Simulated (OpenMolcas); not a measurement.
# GeHCl (SMILES [Cl][GeH]) at 6 levels

We compute a comparison of 6 runs (HF/def2-SVP, B3LYP/cc-pVDZ, B3LYP/6-31G*, BLYP/def2-SVP, MP2/ANO-S-MB) of GeHCl. 

The calculation is run with OpenMolcas 26.06.

1 further run of the same task is left out (set aside as unsound or not needed).

## (1) The molecule

The species is GeHCl (3 atoms), meant as a singlet with charge 0. As SMILES, `[Cl][GeH]`. The shape comes from GFN2-xTB, which is rough for such elements, and wasn't checked as a minimum.

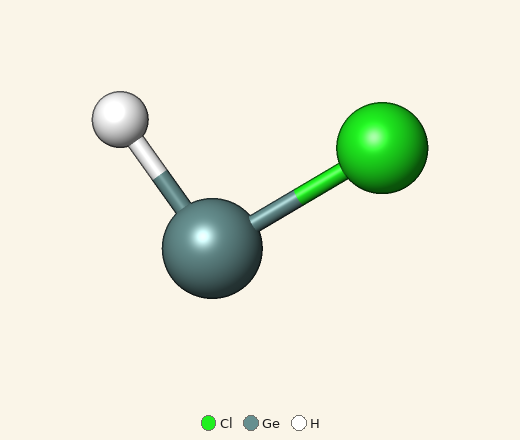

The structure, seen from a chosen angle (chlorine green, germanium teal, hydrogen white).

## (2) Energy and gradient at HF/def2-SVP (run 1)

run.input

```
&GATEWAY
  BasLib=$CurrDir
  Coord
  3
  angstrom
  Cl       1.187680      -0.868590       0.547950
  Ge      -0.658180      -0.387810      -0.399090
  H       -0.529500       1.256400      -0.148860
  Basis=def2-SVP
  Group=NoSym

&SEWARD

&SCF
  Thresholds=1e-10 1e-07 1e-07 1e-05
  PrOrbitals=1 2

&ALASKA
```

The basis set def2-SVP is read from a file made from the Basis Set Exchange's data (not shown).

On the command line:

```console
$ export MOLCAS_MEM=1860
$ pymolcas run.input > run.log
```

Output:

```text
--- Start Module: gateway ---
[...]
--- Stop Module: gateway /rc=_RC_ALL_IS_WELL_ ---
[...]
      Basis functions           55
[...]
--- Start Module: scf ---
[...]
       Convergence after  14 Iterations
[...]
::    Total SCF energy                              -2535.0495291449
[...]
      Total spin, S                                     0.0000000000
[...]
      Total electronic charge=   50.000000
      Total            charge=   -0.000000
[...]
      Dipole Moment (debye):
      Origin of the operator (angstrom)=   -0.0697   -0.5257   -0.0955
                   X= -1.3829E+00               Y=  2.5897E-01               Z= -7.2063E-01           Total=  1.5808E+00
      Quadrupole Moment (debye*angstrom):
[...]
--- Stop Module: scf /rc=_RC_ALL_IS_WELL_ ---
--- Start Module: alaska ---
[...]
 *              Molecular gradients               *
 **************************************************
  Irreducible representation: a
 ------------------------------------------------------------------------------------------
                              X                       Y                       Z
 ------------------------------------------------------------------------------------------
  CL1              -1.99091620252894E-02    6.04292498350745E-03   -1.01204982096164E-02
  GE2               1.73476794731009E-02   -2.64744964681531E-02    6.48972216997379E-03
  H3                2.56148255213651E-03    2.04315714846643E-02    3.63077603964168E-03
 ------------------------------------------------------------------------------------------
--- Stop Module: alaska /rc=_RC_ALL_IS_WELL_ ---
[...]
```

Wall time 3.3 s (1 thread of Arm Neoverse V2, shared host); peak memory 0.39 GiB.

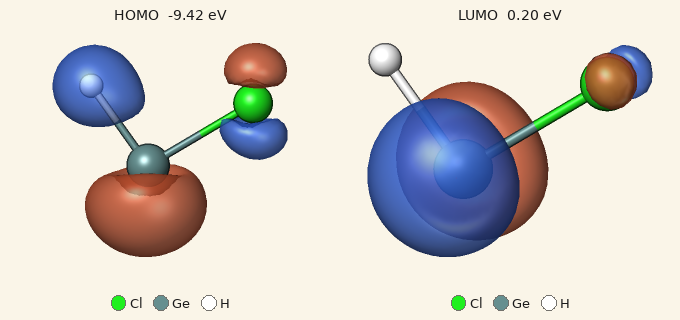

Frontier orbitals of this run, surfaces at ±0.2 Å^-3/2.

## (3) Energy and forces at B3LYP/cc-pVDZ (run 2)

test.inp

```
* ClGeH Kohn-Sham DFT
>>> EXPORT MOLCAS_PRINT=2

&gateway
 baslib=$CurrDir
 coord
 3
 angstrom
 Cl       1.187680      -0.868590       0.547950
 Ge      -0.658180      -0.387810      -0.399090
 H       -0.529500       1.256400      -0.148860
 basis=cc-pVDZ
 group=NoSym

&seward
 gridinput
 Grid=UltraFine
 End of Grid

&scf
 ksdft=B3LYP
 thresholds=1e-10 1e-07 1e-07 1e-05
 prorbitals=1 2

&alaska
```

The basis set cc-pVDZ is read from a file made from the Basis Set Exchange's data (not shown).

On the command line:

```console
$ export MOLCAS_MEM=1860
$ pymolcas test.inp > test.log
```

Output:

```text
--- Start Module: gateway ---
[...]
--- Stop Module: gateway /rc=_RC_ALL_IS_WELL_ ---
[...]
      Basis functions           50
[...]
--- Start Module: scf ---
[...]
       Convergence after  15 Iterations
[...]
::    Total KS-DFT energy                           -2537.8486849660
[...]
      Total spin, S                                     0.0000000000
[...]
      Total electronic charge=   50.000000
      Total            charge=   -0.000000
[...]
      Dipole Moment (debye):
      Origin of the operator (angstrom)=   -0.0697   -0.5257   -0.0955
                   X= -1.2724E+00               Y=  8.2791E-02               Z= -6.8012E-01           Total=  1.4451E+00
      Quadrupole Moment (debye*angstrom):
[...]
--- Stop Module: scf /rc=_RC_ALL_IS_WELL_ ---
[...]
--- Start Module: alaska ---
[...]
 *              Molecular gradients               *
 **************************************************
  Irreducible representation: a
 ------------------------------------------------------------------------------------------
                              X                       Y                       Z
 ------------------------------------------------------------------------------------------
  CL1              -2.53019921205890E-02    6.67144333298531E-03   -1.29725681260524E-02
  GE2               2.43270606553700E-02   -1.79640257808815E-02    1.12045960136449E-02
  H3                9.74931465246368E-04    1.12925824478953E-02    1.76797211240698E-03
 ------------------------------------------------------------------------------------------
--- Stop Module: alaska /rc=_RC_ALL_IS_WELL_ ---
[...]
```

Run time: 9.3 s. Hardware: 1 thread of Arm Neoverse V2, shared host; peak memory 0.38 GiB.

## (4) Energy and gradient at B3LYP/6-31G(d) (spherical functions) (run 3)

coord.xyz

```xyz
3

Cl     1.187680    -0.868590     0.547950
Ge    -0.658180    -0.387810    -0.399090
H     -0.529500     1.256400    -0.148860
```

job.inp

```
&GATEWAY
BASLIB=$CurrDir
COORD=coord.xyz
BASIS=6-31Gs
GROUP=NoSym
&SEWARD
GRIDINPUT
Grid=UltraFine
End of Grid
&SCF
KSDFT=B3LYP
THRESHOLDS=1e-10 1e-07 1e-07 1e-05
PRORBITALS=1 1
&ALASKA
```

The basis set 6-31G* is read from a file made from the Basis Set Exchange's data (not shown).

On the command line:

```console
$ export MOLCAS_MEM=1860
$ pymolcas job.inp > job.log
```

Output:

```text
--- Start Module: gateway ---
[...]
--- Stop Module: gateway /rc=_RC_ALL_IS_WELL_ ---
[...]
      Basis functions           52
[...]
--- Start Module: scf ---
[...]
       Convergence after  14 Iterations
[...]
::    Total KS-DFT energy                           -2537.5704100537
[...]
      Total spin, S                                     0.0000000000
[...]
      Total electronic charge=   50.000000
      Total            charge=   -0.000000
[...]
      Dipole Moment (debye):
      Origin of the operator (angstrom)=   -0.0697   -0.5257   -0.0955
                   X= -1.2817E+00               Y=  2.8650E-01               Z= -6.6280E-01           Total=  1.4711E+00
      Quadrupole Moment (debye*angstrom):
[...]
--- Stop Module: scf /rc=_RC_ALL_IS_WELL_ ---
[...]
--- Start Module: alaska ---
[...]
 *              Molecular gradients               *
 **************************************************
  Irreducible representation: a
 ------------------------------------------------------------------------------------------
                              X                       Y                       Z
 ------------------------------------------------------------------------------------------
  CL1              -2.42018374220372E-02    5.99637594877045E-03   -1.24507788714752E-02
  GE2               2.36838453677137E-02   -1.70235590312333E-02    1.09594525075352E-02
  H3                5.17992054340527E-04    1.10271830824713E-02    1.49132636396199E-03
 ------------------------------------------------------------------------------------------
--- Stop Module: alaska /rc=_RC_ALL_IS_WELL_ ---
[...]
```

Run time: 9 s. Hardware: 1 thread of Arm Neoverse V2, shared host; peak memory 0.38 GiB.

Runs 4 to 5 aren't shown in full; the table further down has their settings and results.

## (5) Energy and forces at MP2/ANO-S-MB (run 6)

mol.input

```
&GATEWAY
  Coord
  3
  angstrom
  Cl       1.187680      -0.868590       0.547950
  Ge      -0.658180      -0.387810      -0.399090
  H       -0.529500       1.256400      -0.148860
  Basis = ANO-S-MB
  Group = NoSym

&SEWARD

&SCF
  PrOrbitals = 1 2

&MBPT2
  Frozen = 14
  Grdt

&ALASKA
```

On the command line:

```console
$ export MOLCAS_MEM=1860
$ pymolcas mol.input > mol.log
```

Output:

```text
--- Start Module: gateway ---
[...]
--- Stop Module: gateway /rc=_RC_ALL_IS_WELL_ ---
[...]
      Basis functions           28
[...]
       Convergence after   8 Iterations
[...]
::    Total SCF energy                              -2535.4035650902
[...]
      Total spin, S                                     0.0000000000
[...]
      Total electronic charge=   50.000000
      Total            charge=   -0.000000
[...]
--- Start Module: mbpt2 ---
[...]
       Reference weight ( Cref**2 )         =        0.97456
::    Total MBPT2 energy                            -2535.4361133952
[...]
      Dipole Moment (debye):
      Origin of the operator (angstrom)=   -0.0697   -0.5257   -0.0955
                   X= -1.5239E+00               Y=  4.9531E-01               Z= -7.7108E-01           Total=  1.7783E+00
      Quadrupole Moment (debye*angstrom):
[...]
      Total MBPT2 calculations                           0.11      0.12
--- Stop Module: mbpt2 /rc=_RC_ALL_IS_WELL_ ---
--- Start Module: alaska ---
[...]
 *              Molecular gradients               *
 **************************************************
  Irreducible representation: a
 ------------------------------------------------------------------------------------------
                              X                       Y                       Z
 ------------------------------------------------------------------------------------------
  CL1              -8.36954780882628E-02    2.26335810073985E-02   -4.28493786440107E-02
  GE2               8.35415056970099E-02   -1.26232384880867E-02    4.38650829010694E-02
  H3                1.53972391236323E-04   -1.00103425193119E-02   -1.01570425704833E-03
 ------------------------------------------------------------------------------------------
--- Stop Module: alaska /rc=_RC_ALL_IS_WELL_ ---
[...]
```

Run time: 4.8 s. Hardware: 1 thread of Arm Neoverse V2, shared host; peak memory 0.37 GiB.

## (6) Overview of the runs

| run | level | integration grid | Cartesian functions | energy (Eh) | dipole moment (D) of the reference | HOMO energy (eV) | LUMO energy (eV) | wall time |
| --- | --- | --- | --- | --- | --- | --- | --- | --- |
| 1 | HF/def2-SVP | – | no | -2535.049529 | 1.58 | -9.42 | 0.20 | 3.3 s |
| 2 | B3LYP/cc-pVDZ | UltraFine | no | -2537.848685 | 1.45 | -6.81 | -3.16 | 9.3 s |
| 3 | B3LYP/6-31G* (spherical functions) | UltraFine | no | -2537.570410 | 1.47 | -6.86 | -3.21 | 9 s |
| 4 | BLYP/def2-SVP | UltraFine | no | -2537.460098 | 1.04 | -5.67 | -3.53 | 8.1 s |
| 5 | B3LYP/6-31G* (Cartesian functions) | UltraFine | yes | -2537.578977 | 1.47 | -6.86 | -3.20 | 9 s |
| 6 | MP2/ANO-S-MB | – | no | -2535.436113 | 2.20 | -10.10 | -0.82 | 4.8 s |

## (7) Outcome

```
                                           quantity           value
                                run 6: total energy  -2535.43611 Eh
          run 6: dipole moment (mean-field density)          2.20 D
         run 6: HOMO energy (Hartree–Fock orbitals)       -10.10 eV
         run 6: LUMO energy (Hartree–Fock orbitals)        -0.82 eV
       run 6: HOMO–LUMO gap (Hartree–Fock orbitals)         9.29 eV
run 6: correlation energy (14 core orbitals frozen)       -32.5 mEh
                    run 6: largest force on an atom      4.973 eV/Å
```

Over runs 1, 2, 3, 4, 5 the dipole moment (its size) runs from 1.04 D (BLYP/def2-SVP) to 1.58 D (HF/def2-SVP). Over runs 1, 2, 3, 4, 5 the HOMO–LUMO gap runs from 2.14 eV (BLYP/def2-SVP) to 9.62 eV (HF/def2-SVP). Exact exchange widens orbital gaps. Totals of different functionals can't be ranked against each other. In run 6 the basis is minimal, so the values are rough. All runs together took 44 s, the longest 9.3 s.
